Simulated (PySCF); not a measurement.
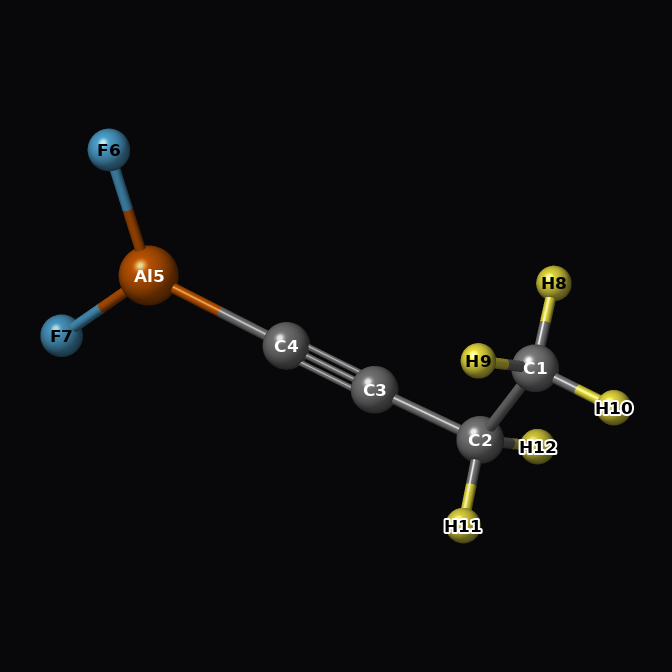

Computed geometry: GFN2-xTB optimisation. No frequency run is at hand to confirm it as a minimum. Method: B3LYP/pcJ-1 indirect spin-spin coupling, non-relativistic, gas phase (PySCF 2.14.0). Isotopes: 27Al, 13C, 19F, 1H.

Give the spin–spin coupling constants of these pairs, with the number of bonds between them: Al5/F6, Al5/F7, C4/F6, C4/F7, F6/F7, C3/F7, C3/F6.

| pair | bonds apart | J (Hz) |
| --- | --- | --- |
| Al5, F6 | 1 | −270.4 |
| Al5, F7 | 1 | −270.5 |
| C4, F6 | 2 | 29.6 |
| C4, F7 | 2 | 29.3 |
| F6, F7 | 2 | −138.9 |
| C3, F7 | 3 | 9.3 |
| C3, F6 | 3 | 9.3 |

Density functionals are unreliable for couplings to fluorine, so those rows may be far off.

The geometry is semi-empirical. Around Al such bond lengths and angles can be off by a tenth of an ångström or more and by several degrees, and values that hang on the shape move with them.

Time and hardware: the B3LYP/pcJ-1 indirect spin-spin coupling run behind this (12 atoms in its input) took 85 s of wall time on one thread of Arm Neoverse N1, with a peak memory of 0.94 GiB. The host was shared with other jobs, which can slow a run.
